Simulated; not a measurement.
**Y2AlN3: what a guessed cell relaxes into**

Aim: relax a trial structure of Y2AlN3 and see where it ends.

Computed with an electronic-structure code (DFT PBE, scalar-relativistic, plane waves, PAW, unless a step's input says otherwise).

1 further run of the same task is left out (it didn't finish).

### Step 1. The system as given

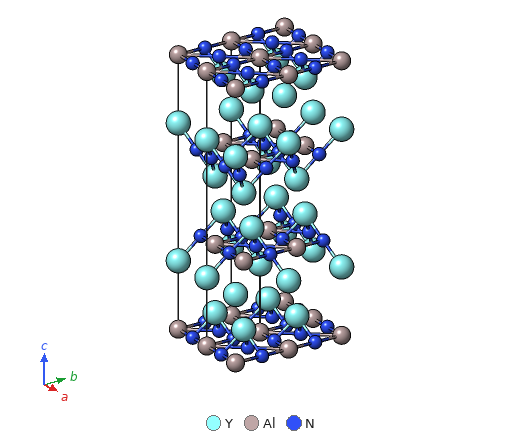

The starting structure, seen slightly off an axis (yttrium teal, aluminium light grey, nitrogen blue). 2×2×1 cells are drawn. Atoms on the faces are drawn again on the opposite ones. The cell drawn here is the conventional one.

As a file:

```
CELL_PARAMETERS angstrom
2.33371 1.34737 5.28001
-2.33371 1.34737 5.28001
0.00000 -2.69474 5.28001
ATOMIC_POSITIONS crystal
Y 0.24919 0.24919 0.24919
Y 0.75081 0.75081 0.75081
Al 0.00000 0.00000 0.00000
N 0.50000 0.50000 0.00000
N 0.00000 0.50000 0.50000
N 0.50000 0.00000 0.50000
```

The cell is invented: random cell by space group and Wyckoff sites (R-3m, No. 166). Lengths come from tabulated atomic sizes and are only a guess.

### Step 2. A first look at the guess

input.yaml reads:

```yaml
crystal:
  lattice:
    - [2.33371478, 1.34737086, 5.2800127]
    - [-2.33371478, 1.34737086, 5.2800127]
    - [0.0, -2.69474171, 5.2800127]
  atoms:
    - { symbol: "Y", position: [0.24918911, 0.24918911, 0.24918911] }
    - { symbol: "Y", position: [0.75081089, 0.75081089, 0.75081089] }
    - { symbol: Al, position: [0.0, 0.0, 0.0] }
    - { symbol: "N", position: [0.5, 0.5, 0.0] }
    - { symbol: "N", position: [0.0, 0.5, 0.5] }
    - { symbol: "N", position: [0.5, 0.0, 0.5] }
basis:
  ecutwfc: 420
kpoints:
  mp_grid: { grid: [6, 6, 6] }
hamiltonian:
  xc: pbe
scf:
  occupations: { method: gaussian, width: 0.1 }
  lower_state_search: "off"
output:
  forces: true
  stress: true
  eigenvalues: true
```

Started as:

```sh
dft run input.yaml --threads 1 --pin off --max-ram 2560MiB --backend cpu --events-out ev --progress --plain --runs-dir out
```

Standard output, shortened:

```text
[...]
SCF converged after 9 iterations
Free energy (F): -9379.701859 eV
[...]
E sigma→0 (E₀):  -9379.689489 eV
Entropy (-TS):   -0.024741 eV (-4.123 meV/atom)
Fermi energy:    8.887045 eV
[...]
--- Forces (eV/Å), atoms counted from 1 ---
  atom   1  Y      0.00000000    -0.00000000   -12.54003573
  atom   2  Y      0.00000000     0.00000000    12.54003573
  atom   3  Al    -0.00000000     0.00000000     0.00000000
  atom   4  N     -0.00000000    -0.00000000     0.00000000
  atom   5  N     -0.00000000    -0.00000000    -0.00000000
  atom   6  N      0.00000000     0.00000000    -0.00000000
[...]
--- Stress (GPa, compression-positive) ---
       34.627640      -0.000000       0.000000
       -0.000000      34.627640       0.000000
        0.000000       0.000000      54.811451
  P = ⅓ Tr σ = 41.3556 GPa (413.556 kbar)
--- Band table (eV; the first three rows and the last of 32) ---
  k-point 0: bands = ["-31.7341", "-31.6693", "-13.5950", "-12.7160", "-12.7160", "-12.5806", "-12.2558", "-12.2558", "-4.4410", "-3.2069", "-3.2069", "2.6777", "2.6777", "2.7628", "6.1792", "6.1792", "6.3247", "7.2352", "9.3589", "9.6454", "9.6694", "9.6694", "10.4776", "11.8480", [...]
[...]
```

It took 4.7 s on 1 thread of Intel Xeon Platinum 8488C (Sapphire Rapids), shared host; peak memory 0.45 GiB.

Read-out: pressure 41.4 GPa, largest force 12.54 eV/Å, gap on this mesh none (metal). A guess like this is first relaxed loosely on the coarse mesh.

### Step 3. Spin check on a coarse mesh

input.yaml, as its differences from that of step 2:

```diff
@@ -9,5 +9,5 @@
     - { symbol: Al, position: [0.0, 0.0, 0.0] }
-    - { symbol: "N", position: [0.5, 0.5, 0.0] }
-    - { symbol: "N", position: [0.0, 0.5, 0.5] }
-    - { symbol: "N", position: [0.5, 0.0, 0.5] }
+    - { symbol: "N", position: [0.5, 0.5, 0.0], spin: 1.0 }
+    - { symbol: "N", position: [0.0, 0.5, 0.5], spin: 1.0 }
+    - { symbol: "N", position: [0.5, 0.0, 0.5], spin: 1.0 }
 basis:
@@ -25 +25,4 @@
   eigenvalues: true
+  populations: true
+magnetization:
+  spin_polarized: true
```

Started as:

```sh
dft run input.yaml --threads 1 --pin off --max-ram 2560MiB --backend cpu --events-out ev --progress --plain --runs-dir out
```

Standard output, shortened:

```text
[...]
SCF converged after 24 iterations
Magnetization: 0.0000 μB (20.0000 up, 20.0000 down)
Absolute magnetization: 0.0001 μB (∫|ρ↑−ρ↓|, with the PAW one-centre terms)
Spin contamination: 0.0000 ħ² per cell (⟨S²⟩ above its minimum at these occupations)
[...]
        0.000000       0.000000      54.811508
  P = ⅓ Tr σ = 41.3555 GPa (413.555 kbar)
--- Band table (eV; the first three rows and the last of 64) ---
[... band rows left out ...]
[...]
--- Löwdin populations: 6 sites ---
  site symbol       q [e]    m [muB]
     0      Y     10.5912     0.0000
     1      Y     10.5912     0.0000
     2     Al      2.5617     0.0000
     3      N      5.3549    -0.0000
     4      N      5.3549    -0.0000
     5      N      5.3549    -0.0000
  spilling = 0.004776 (of n_electrons = 40.000000)
```

Wall time 27 s (1 thread of Intel Xeon Platinum 8488C (Sapphire Rapids), shared host); peak memory 0.51 GiB.

By site:

```tsv
atom	Löwdin electrons
Y1	10.59
Y2	10.59
Al3	2.56
N4	5.35
N5	5.35
N6	5.35
```

The Löwdin counts miss 0.19 of the 40 electrons, which the atomic orbitals do not span, so they are no charges.

The same cell is solved with trial moments on N. The largest site moment that stays is 0.00 μB and the cell's total 0.00 μB. The workflow keeps spin only above 0.25 μB on a site, so the next run goes without spin.

[end of part 1 of 3]
